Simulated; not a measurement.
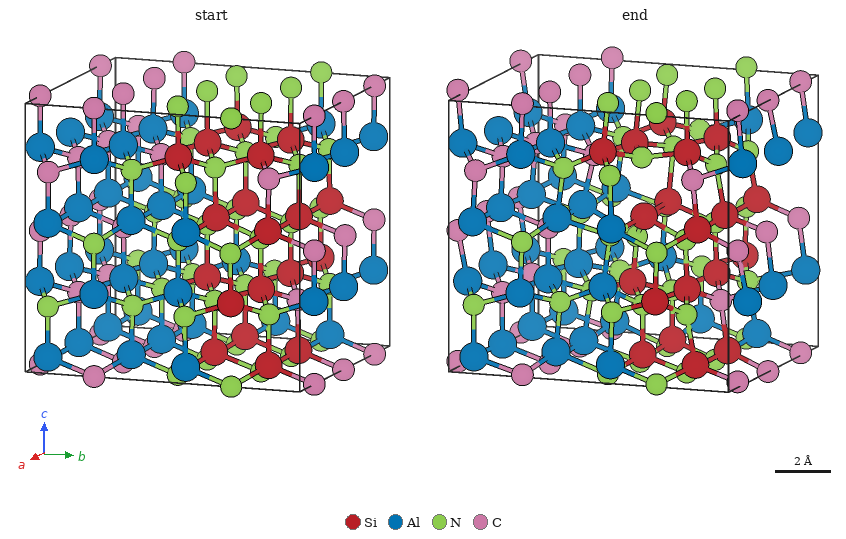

The structure of a crystal of Si$_{18}$Al$_{30}$N$_{30}$C$_{18}$ (a generated structure, set up in P1) before (left) and after (right) a relaxation, at one scale.

A ball-and-stick model of the cell of the calculation (origin shifted), seen slightly off an axis.

Computed with an electronic-structure code, DFT, PBEsol, PAW, plane waves. Settings: plane-wave cutoff 420 eV; k-point mesh 1 × 1 × 1; mesh shifted by (0.25, 0.25, 0.25); no spin polarisation; cell relaxed at fixed alpha, beta, gamma; force threshold 0.03 eV/Å; at most 80 steps.

What changed between the two?

Over 14 geometry steps the energy falls by 18.371 eV per cell of the calculation. Largest force component: 5.7 eV/Å at the start, 0.014 eV/Å at the end. Pressure: 6.56 GPa at the start and −0.02 GPa at the end. An N atom moves most relative to the cell: 0.49 Å roughly along [0 1 −3]. Largest moves by element: N 0.49 Å, C 0.32 Å, Si 0.32 Å, Al 0.24 Å. The drawn cell changes as follows: a 9.298 → 9.275 Å (−0.3 %), b 10.737 → 10.960 Å (+2.1 %), c 10.016 → 10.122 Å (+1.1 %); the volume changes by +2.9 %. Among the contacts that change: Al–N 1.870 → 2.524 Å, Al–N 1.866 → 2.465 Å, Si–Si 3.076 → 2.499 Å, Al–N 1.838 → 2.343 Å. Near contacts open: Al–N (1.87 → 2.45 Å), Al–N (1.87 → 2.46 Å), Al–N (1.87 → 2.52 Å). Among the angles between lasting bonds that change: N–Si–N 109.5° → 137.5°, Si–N–Si 108.9° → 131.6°, Si–N–Si 108.8° → 86.7°. The space group stays P1 (No. 1).

Cost: the run behind this (96 atoms in its input) needed 3.7 min (wall time) on 7 threads of Arm Neoverse V2. Command: `dft run in.yaml --threads 7 --pin off --max-ram 26600MiB --runs-dir r --events-out ev --progress --plain`. The host was shared, so the time is rough. The program was a development build.
